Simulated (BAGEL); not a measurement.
# CH8GeSSi+ (SMILES [SiH3][CH]([SH+])[GeH3]): levels of theory compared

Wanted: a comparison of 3 runs (UHF/STO-3G, UHF/3-21G, UHF/def2-SVP) of CH8GeSSi+. 

The calculation is run with BAGEL 1.2.2.

4 further runs of the same task are left out: 1 that didn't finish, 3 set aside as unsound or not needed.

### 1 The system as given

CH8GeSSi+: 12 atoms, total charge +1, spin state doublet. As SMILES, `[SiH3][CH]([SH+])[GeH3]`. The shape comes from GFN2-xTB, which is rough for such elements, and wasn't checked as a minimum. This is one conformer, not always the lowest.

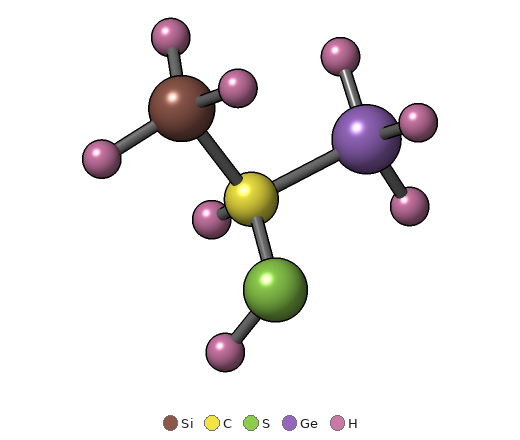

Viewed from a chosen angle; silicon brown, carbon yellow, sulfur green, germanium purple, hydrogen pink.

### 2 A single-point energy at UHF/STO-3G (density fitting with qzvpp-jkfit) (run 1)

Input file calc.json:

```json
{ "bagel" : [

{
  "title" : "molecule",
  "basis" : "sto-3g",
  "df_basis" : "qzvpp-jkfit",
  "geometry" : [
    { "atom" : "Si", "xyz" : [    -1.96480494,     2.51860808,    -0.77355939 ] },
    { "atom" : "C", "xyz" : [    -0.36501950,    -0.47390552,     0.96903266 ] },
    { "atom" : "S", "xyz" : [     1.34894320,     0.57232245,     3.60123218 ] },
    { "atom" : "Ge", "xyz" : [     2.03839088,    -2.09230477,    -1.57865831 ] },
    { "atom" : "H", "xyz" : [    -3.20849040,     1.33038609,    -2.93223134 ] },
    { "atom" : "H", "xyz" : [    -3.64713363,     3.43780866,     1.21760723 ] },
    { "atom" : "H", "xyz" : [     0.15346466,     4.18625359,    -1.35712571 ] },
    { "atom" : "H", "xyz" : [    -1.85782755,    -1.76252866,     1.53991892 ] },
    { "atom" : "H", "xyz" : [    -0.05894056,    -0.41917905,     5.46960440 ] },
    { "atom" : "H", "xyz" : [     4.11650380,    -0.24494630,    -2.00692694 ] },
    { "atom" : "H", "xyz" : [     0.51181342,    -2.62254302,    -3.88438874 ] },
    { "atom" : "H", "xyz" : [     2.93311951,    -4.42995267,    -0.26448607 ] }
  ]
},

{
  "title" : "uhf",
  "charge" : 1,
  "nopen" : 1
},

{
  "title" : "print",
  "file" : "orbitals.molden",
  "orbitals" : "true"
}

]}
```

The run is started by

```sh
$ BAGEL_NUM_THREADS=1 BAGEL calc.json > calc.out
```

Standard output:

```text
* using 1 threads per process

  ===============================================================
  ===============================================================

  *** Geometry ***

  { "atom" : "Si", "xyz" : [     -1.964805,      2.518608,     -0.773559 ] },
  { "atom" : "C", "xyz" : [     -0.365019,     -0.473906,      0.969033 ] },
  { "atom" : "S", "xyz" : [      1.348943,      0.572322,      3.601232 ] },
  { "atom" : "Ge", "xyz" : [      2.038391,     -2.092305,     -1.578658 ] },
  { "atom" : "H", "xyz" : [     -3.208490,      1.330386,     -2.932231 ] },
  { "atom" : "H", "xyz" : [     -3.647134,      3.437809,      1.217607 ] },
  { "atom" : "H", "xyz" : [      0.153465,      4.186254,     -1.357126 ] },
  { "atom" : "H", "xyz" : [     -1.857828,     -1.762529,      1.539919 ] },
  { "atom" : "H", "xyz" : [     -0.058941,     -0.419179,      5.469604 ] },
  { "atom" : "H", "xyz" : [      4.116504,     -0.244946,     -2.006927 ] },
  { "atom" : "H", "xyz" : [      0.511813,     -2.622543,     -3.884389 ] },
  { "atom" : "H", "xyz" : [      2.933120,     -4.429953,     -0.264486 ] },

  Number of auxiliary basis functions:      741

  Since a DF basis is specified, we compute 2- and 3-index integrals:
    o Being stored without compression. Storage requirement is 0.014 GB

  Number of basis functions:       49
  Number of electrons      :       76

    * METHOD: MOLECULE                             2.02

  *** Open-shell HF ***

  === Nuclear Repulsion ===
   422.9784402910

      * DIIS with orbital gradients will be used.

  === UHF iteration (sto-3g) ===
      0      -2772.35527386          0.01346836           1.13
      1      -2772.39909339          0.00702456           1.42
      2      -2772.40746576          0.00333213           1.10
      3      -2772.41061480          0.00121420           0.96
      4      -2772.41231478          0.00075806           0.70
      5      -2772.41361964          0.00012906           0.88
      6      -2772.41364393          0.00004563           0.84
      7      -2772.41365428          0.00002051           0.82
      8      -2772.41365805          0.00000992           1.10
      9      -2772.41365940          0.00000527           0.83
     10      -2772.41365949          0.00000184           1.21
     11      -2772.41365950          0.00000085           0.74
     12      -2772.41365950          0.00000031           0.98
     13      -2772.41365951          0.00000013           0.90
     14      -2772.41365951          0.00000005           0.83
     15      -2772.41365951          0.00000002           0.99
     16      -2772.41365951          0.00000001           1.49
    * SCF iteration converged.

    * S^2 (UHF) is 0.7552

    * Permanent dipole moment:
           (    0.587112,    -0.540001,    -1.761803) a.u.

    * METHOD: UHF                                 18.58

    * METHOD: PRINT                                0.02

  ===============================================================
```

It took 22 s on 1 thread of Intel Xeon at 2.50GHz (Skylake/Cascade Lake), shared host; peak memory 0.13 GiB.

### 3 The energy at UHF/3-21G (density fitting with qzvpp-jkfit) (run 2)

Input file hf.json:

```json
{ "bagel": [

{
  "title": "molecule",
  "basis": "3-21g",
  "df_basis": "qzvpp-jkfit",
  "angstrom": false,
  "geometry": [
    { "atom": "Si", "xyz": [ -1.96480494,  2.51860808, -0.77355939 ] },
    { "atom": "C", "xyz": [ -0.36501950, -0.47390552,  0.96903266 ] },
    { "atom": "S", "xyz": [  1.34894320,  0.57232245,  3.60123218 ] },
    { "atom": "Ge", "xyz": [  2.03839088, -2.09230477, -1.57865831 ] },
    { "atom": "H", "xyz": [ -3.20849040,  1.33038609, -2.93223134 ] },
    { "atom": "H", "xyz": [ -3.64713363,  3.43780866,  1.21760723 ] },
    { "atom": "H", "xyz": [  0.15346466,  4.18625359, -1.35712571 ] },
    { "atom": "H", "xyz": [ -1.85782755, -1.76252866,  1.53991892 ] },
    { "atom": "H", "xyz": [ -0.05894056, -0.41917905,  5.46960440 ] },
    { "atom": "H", "xyz": [  4.11650380, -0.24494630, -2.00692694 ] },
    { "atom": "H", "xyz": [  0.51181342, -2.62254302, -3.88438874 ] },
    { "atom": "H", "xyz": [  2.93311951, -4.42995267, -0.26448607 ] }
  ]
},
{ "title": "uhf", "charge": 1, "nopen": 1 },
{ "title": "print", "file": "orbitals.molden", "orbitals": true }

]}
```

The run is started by

```sh
$ BAGEL_NUM_THREADS=1 BAGEL hf.json > hf.out
```

Standard output:

```text
* using 1 threads per process

  ===============================================================
  ===============================================================

  *** Geometry ***

  { "atom" : "Si", "xyz" : [     -1.964805,      2.518608,     -0.773559 ] },
  { "atom" : "C", "xyz" : [     -0.365019,     -0.473906,      0.969033 ] },
  { "atom" : "S", "xyz" : [      1.348943,      0.572322,      3.601232 ] },
  { "atom" : "Ge", "xyz" : [      2.038391,     -2.092305,     -1.578658 ] },
  { "atom" : "H", "xyz" : [     -3.208490,      1.330386,     -2.932231 ] },
  { "atom" : "H", "xyz" : [     -3.647134,      3.437809,      1.217607 ] },
  { "atom" : "H", "xyz" : [      0.153465,      4.186254,     -1.357126 ] },
  { "atom" : "H", "xyz" : [     -1.857828,     -1.762529,      1.539919 ] },
  { "atom" : "H", "xyz" : [     -0.058941,     -0.419179,      5.469604 ] },
  { "atom" : "H", "xyz" : [      4.116504,     -0.244946,     -2.006927 ] },
  { "atom" : "H", "xyz" : [      0.511813,     -2.622543,     -3.884389 ] },
  { "atom" : "H", "xyz" : [      2.933120,     -4.429953,     -0.264486 ] },

  Number of auxiliary basis functions:      741

  Since a DF basis is specified, we compute 2- and 3-index integrals:
    o Being stored without compression. Storage requirement is 0.032 GB

  Number of basis functions:       73
  Number of electrons      :       76

    * METHOD: MOLECULE                             2.51

  *** Open-shell HF ***

  === Nuclear Repulsion ===
   422.9784402910

      * DIIS with orbital gradients will be used.

  === UHF iteration (3-21g) ===
      0      -2790.18788685          0.01457309           1.22
      1      -2790.25288821          0.00427201           1.17
      2      -2790.25700176          0.00140375           1.14
      3      -2790.25786099          0.00102607           1.35
      4      -2790.25831673          0.00054195           1.15
      5      -2790.25883197          0.00038524           1.83
      6      -2790.25924533          0.00012868           1.53
      7      -2790.25928813          0.00004909           1.53
      8      -2790.25929846          0.00001788           1.61
      9      -2790.25930090          0.00001106           1.32
     10      -2790.25930165          0.00000534           2.07
     11      -2790.25930199          0.00000213           1.22
     12      -2790.25930205          0.00000098           1.56
     13      -2790.25930205          0.00000047           1.76
     14      -2790.25930205          0.00000024           1.47
     15      -2790.25930205          0.00000013           1.54
     16      -2790.25930205          0.00000007           1.23
     17      -2790.25930205          0.00000004           1.90
     18      -2790.25930205          0.00000002           1.65
     19      -2790.25930205          0.00000001           1.16
    * SCF iteration converged.

    * S^2 (UHF) is 0.7579

    * Permanent dipole moment:
           (    0.796154,    -0.338136,    -1.387923) a.u.

    * METHOD: UHF                                 31.88

    * METHOD: PRINT                                0.04

  ===============================================================
```

Wall time 36 s (1 thread of Intel Xeon at 2.50GHz (Skylake/Cascade Lake), shared host); peak memory 0.18 GiB.

### 4 A single-point energy at UHF/def2-SVP (density fitting with qzvpp-jkfit) (run 3)

Input file input.json:

```json
{ "bagel": [

{
  "title": "molecule",
  "basis": "svp",
  "df_basis": "qzvpp-jkfit",
  "geometry": [
    { "atom": "Si", "xyz": [    -1.96480494,     2.51860808,    -0.77355939 ] },
    { "atom": "C", "xyz": [    -0.36501950,    -0.47390552,     0.96903266 ] },
    { "atom": "S", "xyz": [     1.34894320,     0.57232245,     3.60123218 ] },
    { "atom": "Ge", "xyz": [     2.03839088,    -2.09230477,    -1.57865831 ] },
    { "atom": "H", "xyz": [    -3.20849040,     1.33038609,    -2.93223134 ] },
    { "atom": "H", "xyz": [    -3.64713363,     3.43780866,     1.21760723 ] },
    { "atom": "H", "xyz": [     0.15346466,     4.18625359,    -1.35712571 ] },
    { "atom": "H", "xyz": [    -1.85782755,    -1.76252866,     1.53991892 ] },
    { "atom": "H", "xyz": [    -0.05894056,    -0.41917905,     5.46960440 ] },
    { "atom": "H", "xyz": [     4.11650380,    -0.24494630,    -2.00692694 ] },
    { "atom": "H", "xyz": [     0.51181342,    -2.62254302,    -3.88438874 ] },
    { "atom": "H", "xyz": [     2.93311951,    -4.42995267,    -0.26448607 ] }
  ]
},

{ "title": "uhf", "charge": 1, "nopen": 1 },

{ "title": "print", "file": "orbitals.molden", "orbitals": true }

]}
```

The run is started by

```sh
$ BAGEL_NUM_THREADS=1 BAGEL input.json > input.out
```

Standard output:

```text
* using 1 threads per process

  ===============================================================
  ===============================================================

  *** Geometry ***

  { "atom" : "Si", "xyz" : [     -1.964805,      2.518608,     -0.773559 ] },
  { "atom" : "C", "xyz" : [     -0.365019,     -0.473906,      0.969033 ] },
  { "atom" : "S", "xyz" : [      1.348943,      0.572322,      3.601232 ] },
  { "atom" : "Ge", "xyz" : [      2.038391,     -2.092305,     -1.578658 ] },
  { "atom" : "H", "xyz" : [     -3.208490,      1.330386,     -2.932231 ] },
  { "atom" : "H", "xyz" : [     -3.647134,      3.437809,      1.217607 ] },
  { "atom" : "H", "xyz" : [      0.153465,      4.186254,     -1.357126 ] },
  { "atom" : "H", "xyz" : [     -1.857828,     -1.762529,      1.539919 ] },
  { "atom" : "H", "xyz" : [     -0.058941,     -0.419179,      5.469604 ] },
  { "atom" : "H", "xyz" : [      4.116504,     -0.244946,     -2.006927 ] },
  { "atom" : "H", "xyz" : [      0.511813,     -2.622543,     -3.884389 ] },
  { "atom" : "H", "xyz" : [      2.933120,     -4.429953,     -0.264486 ] },

  Number of auxiliary basis functions:      741

  Since a DF basis is specified, we compute 2- and 3-index integrals:
    o Being stored without compression. Storage requirement is 0.088 GB

  Number of basis functions:      122
  Number of electrons      :       76

    * METHOD: MOLECULE                             2.76

  *** Open-shell HF ***

  === Nuclear Repulsion ===
   422.9784402910

      * DIIS with orbital gradients will be used.

  === UHF iteration (svp) ===
      0      -2803.43598597          0.01434013           2.69
      1      -2803.52648349          0.00421690           2.10
      2      -2803.53444939          0.00196990           2.02
      3      -2803.53598509          0.00075919           2.10
      4      -2803.53664406          0.00035158           2.44
      5      -2803.53687787          0.00027213           3.05
      6      -2803.53724857          0.00014805           2.05
      7      -2803.53738362          0.00005382           1.92
      8      -2803.53739470          0.00002879           2.12
      9      -2803.53739946          0.00000777           2.09
     10      -2803.53740020          0.00000429           1.66
     11      -2803.53740044          0.00000268           2.11
     12      -2803.53740059          0.00000138           2.01
     13      -2803.53740062          0.00000061           2.44
     14      -2803.53740063          0.00000032           2.48
     15      -2803.53740063          0.00000016           2.33
     16      -2803.53740063          0.00000007           2.65
     17      -2803.53740063          0.00000003           2.20
     18      -2803.53740063          0.00000002           2.54
     19      -2803.53740063          0.00000001           3.20
     20      -2803.53740063          0.00000001           3.26
    * SCF iteration converged.

    * S^2 (UHF) is 0.7639

    * Permanent dipole moment:
           (    0.676050,    -0.375095,    -1.414389) a.u.

    * METHOD: UHF                                 51.95

    * METHOD: PRINT                                0.04

  ===============================================================
```

It took 56 s on 1 thread of Intel Xeon at 2.50GHz (Skylake/Cascade Lake), shared host; peak memory 0.31 GiB.

### 5 All runs side by side

```csv
run,level,energy (Eh),⟨S²⟩,wall time
1,UHF/STO-3G (density fitting with qzvpp-jkfit),-2772.413660,0.755,22 s
2,UHF/3-21G (density fitting with qzvpp-jkfit),-2790.259302,0.758,36 s
3,UHF/def2-SVP (density fitting with qzvpp-jkfit),-2803.537401,0.764,56 s
```

### 6 Summary of results

| quantity | value |
| --- | --- |
| run 3: total energy | -2803.53740 Eh |
| run 3: ⟨S²⟩ | 0.764 |

What this shows: In run 1 the basis is minimal, so the values are rough. All runs together took 1.9 min, the longest 56 s.
